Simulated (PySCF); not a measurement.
Atomic calculation, with input and output: Br

System: Br, configuration 1s2 2s2 2p6 3s2 3p6 3d10 4s1 4p6, multiplicity 2.
Method: unrestricted PBE0, def2-QZVPPD, non-relativistic, point nucleus (PySCF).

## Input file
```python
from pyscf import gto, scf, dft, mp, cc
import basis_set_exchange as bse
mol = gto.M(atom="Br 0 0 0", charge=0, spin=1, symmetry="D2h",
            basis=gto.basis.parse(bse.get_basis("def2-QZVPPD", elements=["Br"], fmt="nwchem")))
mf = dft.UKS(mol, xc="PBE0")
mf.irrep_nelec = {'Ag': (6, 5), 'B1g': (1, 1), 'B2g': (1, 1), 'B3g': (1, 1), 'B1u': (3, 3), 'B2u': (3, 3), 'B3u': (3, 3)}
mf.kernel()
```

The script is an equivalent of what the driver set up; the driver started from orbitals of its own, so the log can be shorter than this script's would be, and it computed the properties (radii, ⟨L²⟩, response) afterwards. It held the occupations shell by shell, which the script's counts by irreducible representation don't always enforce.

## The program's output (extracts)
```
damping factor = 0
level_shift factor = 0
DIIS = <class 'pyscf.scf.diis.CDIIS'>
diis_start_cycle = 1
diis_space = 10
diis_damp = 0
SCF conv_tol = 1e-09
SCF conv_tol_grad = None
number electrons alpha = 18  beta = 17
XC functionals = PBE0
    C. Adamo and V. Barone.,  J. Chem. Phys. 110, 6158 (1999)
    M. Ernzerhof and G. E. Scuseria.,  J. Chem. Phys. 110, 5029 (1999)
cycle= 1 E= -2573.41137547464  delta_E= -0.0116  |g|= 0.0672  |ddm|= 0.153
cycle= 2 E= -2573.4118573068  delta_E= -0.000482  |g|= 0.0371  |ddm|= 0.0458
cycle= 3 E= -2573.41197117568  delta_E= -0.000114  |g|= 0.00425  |ddm|= 0.00994
cycle= 4 E= -2573.41197625638  delta_E= -5.08e-06  |g|= 0.00169  |ddm|= 0.00377
cycle= 5 E= -2573.41197736025  delta_E= -1.1e-06  |g|= 8.03e-05  |ddm|= 0.00189
cycle= 6 E= -2573.4119773674  delta_E= -7.15e-09  |g|= 4.4e-06  |ddm|= 0.000183
cycle= 7 E= -2573.41197736741  delta_E= -1.05e-11  |g|= 2.29e-07  |ddm|= 6.11e-06
converged SCF energy = -2573.41197736741  <S^2> = 0.75565234  2S+1 = 2.0056444
```

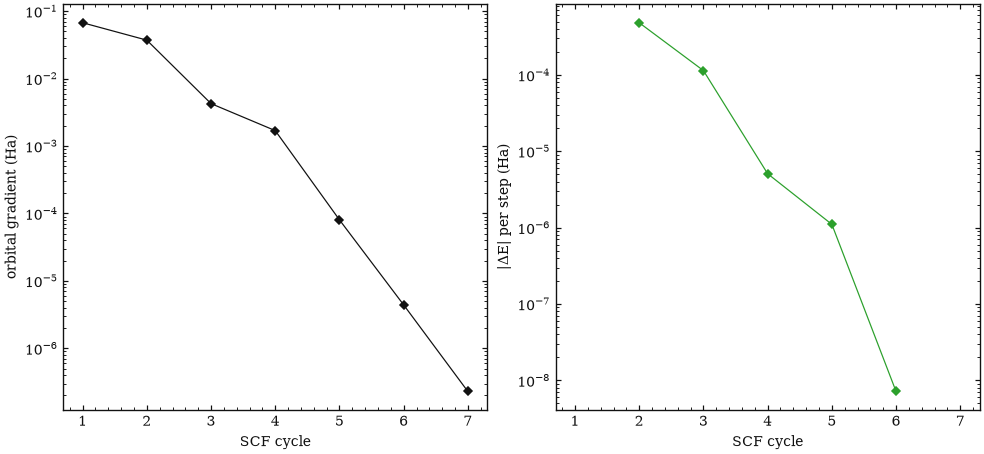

Figure 1. Convergence: orbital gradient and change of the energy from step to step (the smallest changes aren't drawn) against the SCF cycle. The residual falls at every step. It goes from 0.067 to 2.3×10⁻⁷ in 7 steps.

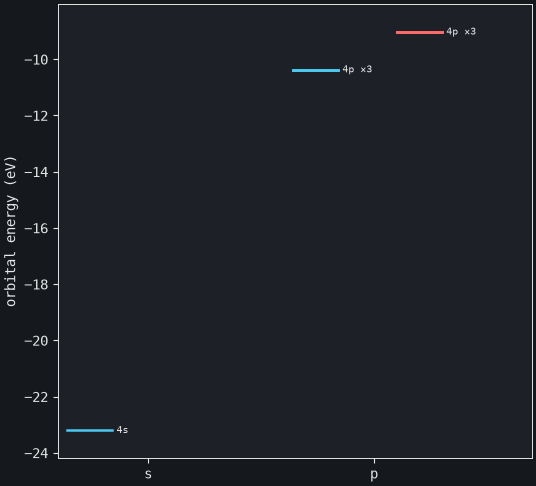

Figure 2. Orbital energies of the mean field, from the top down to −23.2 eV, by angular momentum, α spin at the left of each column and β at the right; ×n counts the orbitals under one label. Empty levels that the record names by l alone aren't drawn. The highest filled orbital is 4p β at −9.03 eV, the lowest empty one s β at −18.8 eV.

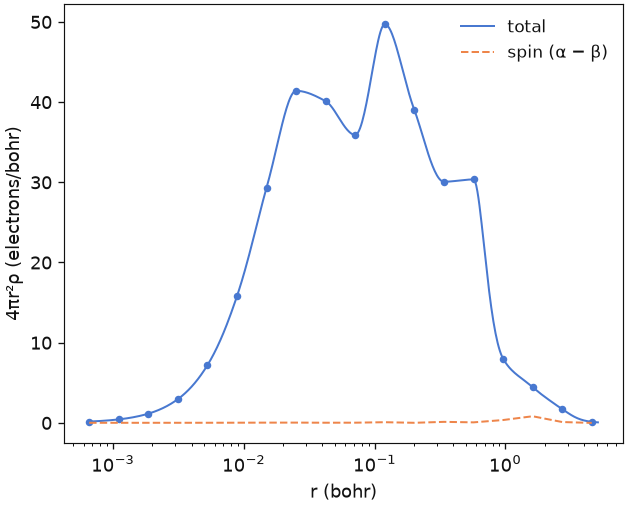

Figure 3. Spherically averaged radial density 4πr²ρ of the mean field and its spin part; markers are the stored points, which are sparse, and the line is a monotone interpolation between them. The largest stored value is 49.7 electrons/bohr at r = 0.12 bohr. Root-mean-square radii of the shells: 2s 0.210, 3s 0.602, 3p 0.614, 3d 0.652, 4s 1.81, 4p 2.26 bohr.

## Results in brief

| quantity | value |
| --- | --- |
| outcome | converged |
| total energy | −2573.4120 hartree |
| kinetic energy | 2570.0000 hartree |
| ⟨S²⟩ | 0.756 |
| SCF iterations | 7 |
| hardware | 1 CPU thread, shared host |
| CPU time | 14 s (integrals apart) |

## Remarks

The driver held the occupations shell by shell, and empty s levels lie below the filled 4p. This is not the ground configuration of the species. Caveats: unstable response matrix: no polarizability.
